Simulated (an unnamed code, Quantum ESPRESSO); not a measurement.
# 1T-ZrSSe, 1 layer: the dipole at a withheld member of a series

**Set-up.** Quantum ESPRESSO 7.5, PBE, PseudoDojo fully relativistic norm-conserving. Cell and atoms are relaxed without a field with a D3(BJ) correction and then held. Sawtooth field with dipole correction, 17 Å of vacuum in the starting cell, Fermi-Dirac smearing of 0.002 Ry; bands along a path at each field. Spin-orbit coupling with fully relativistic files. The series steps the field along the normal.

| field along the normal | dipole (e Å) |
| --- | --- |
| 0 V/Å | 0.0035 |
| 0.1 V/Å | 0.0362 |
| 0.2 V/Å | 0.0690 |
| 0.3 V/Å | 0.1018 |

**Question.** What is the dipole at 0.4 V/Å?

By hand: The rows at 0.2 V/Å and 0.3 V/Å give a slope of (0.1018 − (0.0690))/(0.3 − (0.2)) = 0.328, so a straight line gives 0.1346 e Å. A parabola through these and the row at 0.1 V/Å gives 0.1346 e Å.

What the calculation gave: 0.1346 e Å. The line misses by 0.0000 and the parabola by 0.0000 e Å. Both misses are under 5 % of the step from the nearer row.

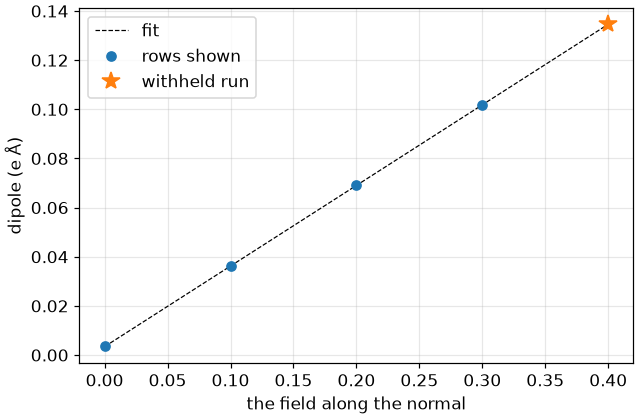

The rows shown, the fit and the withheld run.

Caveats: Ions are held; semilocal gaps are too small; in strong fields empty levels can belong to the vacuum; one stacking. Members without a usable value, or on the other side of zero field or charge, are not listed.

Measured cost of this study's runs, whether or not they are used above (ZrSeS, 3 atoms), all on 4 MPI ranks of Arm Neoverse V1, shared host:

| program | run | level | k-mesh | cutoff | runs | wall time |
| --- | --- | --- | --- | --- | --- | --- |
| Quantum ESPRESSO's pw.x | SCF | PBE, spin-orbit | 6×6×1 | 78 Ry | 7 | 2.6 to 3.6 min each |
| Quantum ESPRESSO's pp.x | post-processing | PBE | – | – | 7 | 1 s each |
| Quantum ESPRESSO's pw.x | bands at fixed density | PBE, spin-orbit | – | 78 Ry | 7 | 2.5 min each |

Each time is that of one step. Some steps read the files of earlier runs, which need not all be listed here.
